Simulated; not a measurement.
# WGe₂N₄ monolayer: electron bands in an electric field

WGe₂N₄ monolayer, a = 2.998 Å in the plane. Computed with PBE (a plane-wave cutoff of 420 eV and 18 × 18 × 1 k-points). The field stands at right angles to the layer. Each panel has its zero at its own valence-band top.

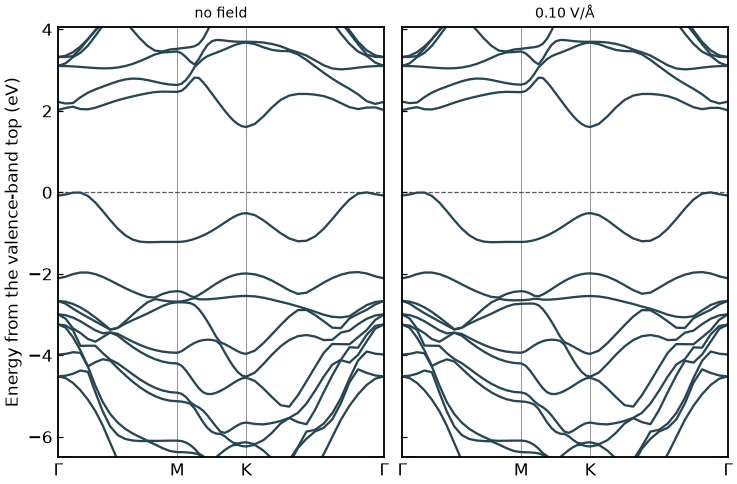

```
   field  gap on the path (eV)  smallest vertical gap (eV)                                     valence top  conduction bottom
no field                  1.60                        2.05  between Γ and K (about 13 % of the way from Γ)                  K
0.10 V/Å                  1.60                        2.05  between Γ and K (about 13 % of the way from Γ)                  K
```

The gap on this path changes by less than 0.01 eV. PBE as a rule gives too small a gap, so the measured one is probably larger. Spin–orbit coupling is left out.

Wall times of the underlying runs (PBE-D3(BJ), Ge2WN4, 7 atoms, k-mesh 18×18×1, cutoff 420 eV), all on 2 threads of Intel Xeon 6975P-C (Granite Rapids), shared host:

| run | wall time |
| --- | --- |
| SCF, bands and DOS | 19 s |
| SCF and bands | 18 s |
